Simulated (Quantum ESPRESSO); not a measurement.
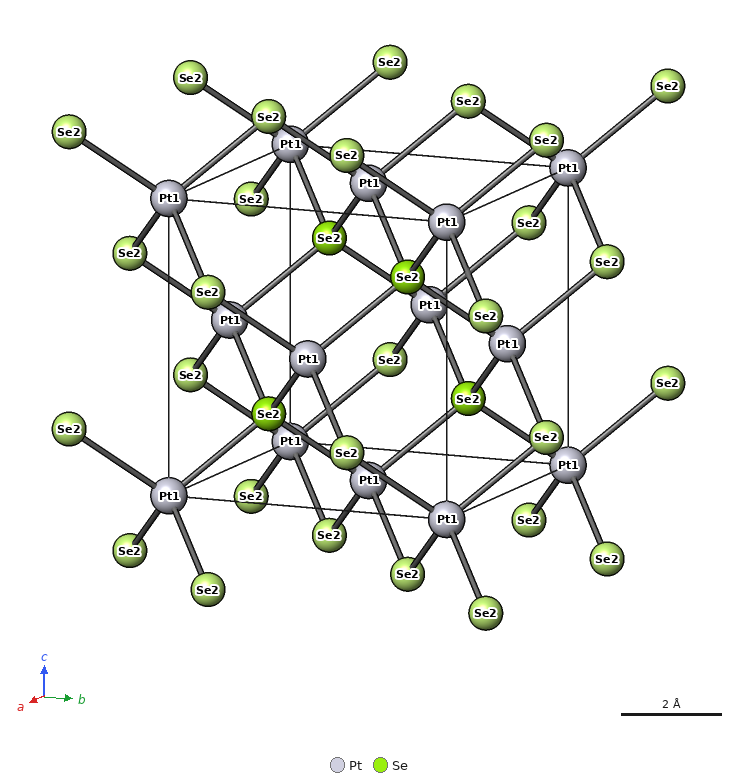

**Figure 1.** The input geometry (ball-and-stick view of the cell 4 times as large as that of the calculation, set on its symmetry axes, seen slightly off an axis; neighbours outside the cell are drawn fainter; atoms are numbered from 1 in the order of the input). An atom can appear more than once, as a periodic image. Near neighbours in the periodic cell (some may lie outside the picture): Pt has 4 Se at 2.63 Å; Se has 4 Pt at 2.63 Å.

Single-point calculation of PtSe (part 1 of 2)

System: PtSe (F-43m, 2 atoms in the cell).
Method: Kohn-Sham DFT of a periodic cell, LDA, DFT+U, PseudoDojo 0.4.1 SR LDA stringent, spin-polarised (Quantum ESPRESSO 7.5).

The structure was built on a prototype by a generator; it need not be a known phase.

**Input**
```
&CONTROL
  calculation = 'scf'
  prefix = 'pwscf'
  outdir = './tmp'
  pseudo_dir = './pseudo'
  tprnfor = .true.
  disk_io = 'nowf'
/
&SYSTEM
  ibrav = 0
  nat = 2
  ntyp = 2
  ecutwfc = 104
  nbnd = 33
  occupations = 'smearing'
  smearing = 'gaussian'
  degauss = 0.00367493
  nspin = 2
  starting_magnetization(1) = 0
  starting_magnetization(2) = 0
  tot_magnetization = 0
  nosym = .true.
  starting_ns_eigenvalue(1,1,1) = 0
  starting_ns_eigenvalue(2,1,1) = 1
  starting_ns_eigenvalue(3,1,1) = 1
  starting_ns_eigenvalue(4,1,1) = 1
  starting_ns_eigenvalue(5,1,1) = 1
  starting_ns_eigenvalue(1,2,1) = 0
  starting_ns_eigenvalue(2,2,1) = 1
  starting_ns_eigenvalue(3,2,1) = 1
  starting_ns_eigenvalue(4,2,1) = 1
  starting_ns_eigenvalue(5,2,1) = 1
/
&ELECTRONS
  conv_thr = 5d-07
  electron_maxstep = 100
  mixing_beta = 0.7
  mixing_ndim = 20
/
ATOMIC_SPECIES
Pt   195.0840 Pt.upf
Se    78.9710 Se.upf
CELL_PARAMETERS angstrom
   0.0000000000    3.0374472300    3.0374472300
   3.0374472300    0.0000000000    3.0374472300
   3.0374472300    3.0374472300    0.0000000000
ATOMIC_POSITIONS crystal
Pt     0.0000000000    0.0000000000    0.0000000000
Se     0.2500000000    0.2500000000    0.2500000000
K_POINTS automatic
3 3 3 0 0 0
HUBBARD {ortho-atomic}
U Pt-5d 3.0
```

Hardware: 2 threads of Arm Neoverse V1, 24 GiB of memory available, shared host.

Launched with:
```bash
OMP_NUM_THREADS=1 mpirun -n 2 pw.x -nk 2 -in pw.in > pw.out
```

**The program's output**
```
This program is part of the open-source Quantum ESPRESSO suite
     for quantum simulation of materials; please cite
         "P. Giannozzi et al., J. Phys.:Condens. Matter 21 395502 (2009);
         "P. Giannozzi et al., J. Phys.:Condens. Matter 29 465901 (2017);
         "P. Giannozzi et al., J. Chem. Phys. 152 154105 (2020);
          URL
     in publications or presentations arising from this work. More details at

     K-points division:     npool     =       2
     Subspace diagonalization in iterative solution of the eigenvalue problem:
     a serial algorithm will be used

     G-vector sticks info
     --------------------
     sticks:   dense  smooth     PW     G-vecs:    dense   smooth      PW
     Sum        1891    1891    517                54313    54313    7991

     Using Slab Decomposition

     bravais-lattice index     =            0
     lattice parameter (alat)  =       8.1175  a.u.
     unit-cell volume          =     378.2273 (a.u.)^3
     number of atoms/cell      =            2
     number of atomic types    =            2
     number of electrons       =        42.00 (up:  21.00, down:  21.00)
     number of Kohn-Sham states=           33
     kinetic-energy cutoff     =     104.0000  Ry
     charge density cutoff     =     416.0000  Ry
     scf convergence threshold =      5.0E-07
     mixing beta               =       0.7000
     number of iterations used =           20  plain     mixing
     Exchange-correlation= SLA  PW   NOGX NOGC
                           (   1   4   0   0   0   0   0)
     Hubbard projectors: ortho-atomic
     Hubbard parameters of DFT+U (Dudarev formulation) in eV:
     U(Pt-5d) =  3.0000

     Internal variables: lda_plus_u =T, lda_plus_u_kind = 0

     Internal variables: orbital_resolved =F, hub_pot_fix =F, apply_U = F

     celldm(1)=   8.117506  celldm(2)=   0.000000  celldm(3)=   0.000000
     celldm(4)=   0.000000  celldm(5)=   0.000000  celldm(6)=   0.000000

     crystal axes: (cart. coord. in units of alat)
               a(1) = (   0.000000   0.707107   0.707107 )
               a(2) = (   0.707107   0.000000   0.707107 )
               a(3) = (   0.707107   0.707107   0.000000 )

     reciprocal axes: (cart. coord. in units 2 pi/alat)
               b(1) = ( -0.707107  0.707107  0.707107 )
               b(2) = (  0.707107 -0.707107  0.707107 )
               b(3) = (  0.707107  0.707107 -0.707107 )

     PseudoPot. # 1 for Pt read from file:
     Pt.upf
     Pseudo is Norm-conserving + core correction, Zval = 18.0
     Generated using ONCVPSP code by D. R. Hamann
     Using radial grid of 1340 points,  8 beta functions with:
                l(1) =   0
                l(2) =   0
                l(3) =   1
                l(4) =   1
                l(5) =   2
                l(6) =   2
                l(7) =   3
                l(8) =   3

     PseudoPot. # 2 for Se read from file:
     Se.upf
     Pseudo is Norm-conserving + core correction, Zval = 24.0
     Generated using ONCVPSP code by D. R. Hamann
     Using radial grid of 1198 points,  6 beta functions with:
                l(1) =   0
                l(2) =   0
                l(3) =   1
                l(4) =   1
                l(5) =   2
                l(6) =   2

     atomic species   valence    mass     pseudopotential
     Pt               18.00   195.08400     Pt( 1.00)
     Se               24.00    78.97100     Se( 1.00)

     Starting magnetic structure
     atomic species   magnetization
     Pt              0.000
     Se              0.000

     No symmetry found

   Cartesian axes

     site n.     atom                  positions (alat units)
         1        Pt     tau(   1) = (   0.0000000   0.0000000   0.0000000  )
         2        Se     tau(   2) = (   0.3535534   0.3535534   0.3535534  )

     number of k points=    14  Gaussian smearing, width (Ry)=  0.0037
                       cart. coord. in units 2pi/alat
        k(    1) = (   0.0000000   0.0000000   0.0000000), wk =   0.0370370
        k(    2) = (   0.2357023   0.2357023  -0.2357023), wk =   0.0740741
        k(    3) = (   0.2357023  -0.2357023   0.2357023), wk =   0.0740741
        k(    4) = (   0.4714045   0.0000000  -0.0000000), wk =   0.0740741
        k(    5) = (  -0.0000000  -0.4714045   0.4714045), wk =   0.0740741
        k(    6) = (  -0.2357023   0.2357023   0.2357023), wk =   0.0740741
        k(    7) = (   0.0000000   0.4714045  -0.0000000), wk =   0.0740741
        k(    8) = (  -0.4714045  -0.0000000   0.4714045), wk =   0.0740741
        k(    9) = (  -0.0000000   0.0000000   0.4714045), wk =   0.0740741
        k(   10) = (   0.2357023   0.2357023   0.2357023), wk =   0.0740741
        k(   11) = (  -0.2357023  -0.2357023   0.7071068), wk =   0.0740741
        k(   12) = (  -0.4714045   0.4714045  -0.0000000), wk =   0.0740741
        k(   13) = (  -0.2357023   0.7071068  -0.2357023), wk =   0.0740741
        k(   14) = (  -0.7071068   0.2357023   0.2357023), wk =   0.0740741

     Dense  grid:    54313 G-vectors     FFT dimensions: (  54,  54,  54)

     Check: negative core charge=   -0.000034
     Generating pointlists ...
     new r_m :   0.2526 (alat units)  2.0505 (a.u.) for type    1
     new r_m :   0.2526 (alat units)  2.0505 (a.u.) for type    2

     Initial potential from superposition of free atoms

     starting charge      41.9998, renormalised to      42.0000

     STARTING HUBBARD OCCUPATIONS:

     =================== HUBBARD OCCUPATIONS ===================
     ------------------------ ATOM    1 ------------------------
     Tr[ns(  1)] (up, down, total) =   4.50000  4.50000  9.00000
     Atomic magnetic moment for atom   1 =   0.00000
     SPIN  1
     eigenvalues:
       0.900  0.900  0.900  0.900  0.900
     eigenvectors (columns):
       1.000  0.000  0.000  0.000  0.000
       0.000  1.000  0.000  0.000  0.000
       0.000  0.000  1.000  0.000  0.000
       0.000  0.000  0.000  1.000  0.000
       0.000  0.000  0.000  0.000  1.000
     occupation matrix ns (before diag.):
       0.900  0.000  0.000  0.000  0.000
       0.000  0.900  0.000  0.000  0.000
       0.000  0.000  0.900  0.000  0.000
       0.000  0.000  0.000  0.900  0.000
       0.000  0.000  0.000  0.000  0.900
     SPIN  2
     eigenvalues:
       0.900  0.900  0.900  0.900  0.900
     eigenvectors (columns):
       1.000  0.000  0.000  0.000  0.000
       0.000  1.000  0.000  0.000  0.000
       0.000  0.000  1.000  0.000  0.000
       0.000  0.000  0.000  1.000  0.000
       0.000  0.000  0.000  0.000  1.000
     occupation matrix ns (before diag.):
       0.900  0.000  0.000  0.000  0.000
       0.000  0.900  0.000  0.000  0.000
       0.000  0.000  0.900  0.000  0.000
       0.000  0.000  0.000  0.900  0.000
       0.000  0.000  0.000  0.000  0.900

     Number of occupied Hubbard levels =    9.0000

     Atomic wfc used for Hubbard projectors are orthogonalized

     Starting wfcs are   23 randomized atomic wfcs +   10 random wfcs

     Self-consistent Calculation

     iteration #  1     ecut=   104.00 Ry     beta= 0.70
     Davidson diagonalization with overlap
     ethr =  1.00E-02,  avg # of iterations =  5.6

     =================== HUBBARD OCCUPATIONS ===================
     ------------------------ ATOM    1 ------------------------
     Tr[ns(  1)] (up, down, total) =   4.54090  4.54090  9.08181
     Atomic magnetic moment for atom   1 =   0.00000
     SPIN  1
     eigenvalues:
       0.875  0.875  0.875  0.958  0.958
     eigenvectors (columns):
       0.000 -0.000  0.000 -0.569  0.822
       0.491 -0.592 -0.639 -0.000 -0.000
      -0.870 -0.377 -0.319  0.000  0.000
       0.000 -0.000 -0.000  0.822  0.569
      -0.053  0.712 -0.700 -0.000  0.000
     occupation matrix ns (before diag.):
       0.958 -0.000 -0.000  0.000  0.000
      -0.000  0.875  0.000 -0.000  0.000
      -0.000  0.000  0.875  0.000  0.000
       0.000 -0.000  0.000  0.958  0.000
       0.000  0.000  0.000  0.000  0.875
     SPIN  2
     eigenvalues:
       0.875  0.875  0.875  0.958  0.958
     eigenvectors (columns):
       0.000 -0.000  0.000 -0.569  0.822
       0.491 -0.592 -0.639 -0.000 -0.000
      -0.870 -0.377 -0.319  0.000  0.000
       0.000 -0.000 -0.000  0.822  0.569
      -0.053  0.712 -0.700 -0.000  0.000
     occupation matrix ns (before diag.):
       0.958 -0.000 -0.000  0.000  0.000
      -0.000  0.875  0.000 -0.000  0.000
      -0.000  0.000  0.875  0.000  0.000
       0.000 -0.000  0.000  0.958  0.000
       0.000  0.000  0.000  0.000  0.875

     Number of occupied Hubbard levels =    9.0818

     WARNING!!! Modifying starting ns matrices according to input values

     =================== HUBBARD OCCUPATIONS ===================
     ------------------------ ATOM    1 ------------------------
     Tr[ns(  1)] (up, down, total) =   4.00000  4.00000  8.00000
     Atomic magnetic moment for atom   1 =   0.00000
     SPIN  1
     eigenvalues:
      -0.000  1.000  1.000  1.000  1.000
     eigenvectors (columns):
       0.000  0.061 -0.970 -0.015 -0.235
       0.491  0.848  0.065 -0.186 -0.038
      -0.870  0.464  0.037 -0.164 -0.021
       0.000  0.058 -0.232 -0.015  0.971
      -0.053  0.243  0.000  0.969  0.000
     occupation matrix ns (before diag.):
       1.000 -0.000  0.000 -0.000  0.000
      -0.000  0.759  0.427 -0.000  0.026
       0.000  0.427  0.244  0.000 -0.046
      -0.000 -0.000  0.000  1.000  0.000
       0.000  0.026 -0.046  0.000  0.997
     SPIN  2
     eigenvalues:
      -0.000  1.000  1.000  1.000  1.000
     eigenvectors (columns):
       0.000  0.061 -0.970 -0.015 -0.235
       0.491  0.848  0.065 -0.186 -0.038
      -0.870  0.464  0.037 -0.164 -0.021
       0.000  0.058 -0.232 -0.015  0.971
      -0.053  0.243  0.000  0.969  0.000
     occupation matrix ns (before diag.):
       1.000 -0.000  0.000 -0.000  0.000
      -0.000  0.759  0.427 -0.000  0.026
       0.000  0.427  0.244  0.000 -0.046
      -0.000 -0.000  0.000  1.000  0.000
       0.000  0.026 -0.046  0.000  0.997

     Number of occupied Hubbard levels =    8.0000

     Threshold (ethr) on eigenvalues was too large:
     Diagonalizing with lowered threshold

     Davidson diagonalization with overlap
     ethr =  5.67E-05,  avg # of iterations =  4.9

     total energy              =    -944.14287095 Ry
     estimated scf accuracy    <       0.20002750 Ry

     total magnetization       =     0.00 Bohr mag/cell
     absolute magnetization    =     0.00 Bohr mag/cell

     iteration #  2     ecut=   104.00 Ry     beta= 0.70
     Davidson diagonalization with overlap
     ethr =  4.76E-04,  avg # of iterations =  1.0

     total energy              =    -944.15585811 Ry
     estimated scf accuracy    <       0.01376661 Ry

     total magnetization       =     0.00 Bohr mag/cell
     absolute magnetization    =     0.00 Bohr mag/cell

     iteration #  3     ecut=   104.00 Ry     beta= 0.70
     Davidson diagonalization with overlap
     ethr =  3.28E-05,  avg # of iterations =  2.0

     total energy              =    -944.16305785 Ry
     estimated scf accuracy    <       0.00742037 Ry

     total magnetization       =     0.00 Bohr mag/cell
     absolute magnetization    =     0.00 Bohr mag/cell

     iteration #  4     ecut=   104.00 Ry     beta= 0.70
     Davidson diagonalization with overlap
     ethr =  1.77E-05,  avg # of iterations =  1.9

     total energy              =    -944.16397568 Ry
     estimated scf accuracy    <       0.00284516 Ry

     total magnetization       =     0.00 Bohr mag/cell
     absolute magnetization    =     0.00 Bohr mag/cell

     iteration #  5     ecut=   104.00 Ry     beta= 0.70
     Davidson diagonalization with overlap
     ethr =  6.77E-06,  avg # of iterations =  1.0

     total energy              =    -944.16419317 Ry
     estimated scf accuracy    <       0.00158236 Ry

     total magnetization       =     0.00 Bohr mag/cell
     absolute magnetization    =     0.00 Bohr mag/cell

     iteration #  6     ecut=   104.00 Ry     beta= 0.70
     Davidson diagonalization with overlap
     ethr =  3.77E-06,  avg # of iterations =  1.0

     total energy              =    -944.16428141 Ry
     estimated scf accuracy    <       0.00017067 Ry

     total magnetization       =     0.00 Bohr mag/cell
     absolute magnetization    =     0.00 Bohr mag/cell

     iteration #  7     ecut=   104.00 Ry     beta= 0.70
     Davidson diagonalization with overlap
     ethr =  4.06E-07,  avg # of iterations =  1.0

     total energy              =    -944.16429225 Ry
     estimated scf accuracy    <       0.00005029 Ry

     total magnetization       =     0.00 Bohr mag/cell
     absolute magnetization    =     0.00 Bohr mag/cell

     iteration #  8     ecut=   104.00 Ry     beta= 0.70
     Davidson diagonalization with overlap
     ethr =  1.20E-07,  avg # of iterations =  2.0

     Magnetic moment per site  (integrated on atomic sphere of radius R)
     atom   1 (R=0.253)  charge= 15.5594  magn=  0.0000
     atom   2 (R=0.253)  charge= 21.8590  magn=  0.0000

     End of self-consistent calculation
```

Cost: the LDA+U single point behind this (2 atoms in its input) took 57 s of wall time on 2 MPI ranks of Arm Neoverse V1. The machine was shared with other jobs, which can slow a run.
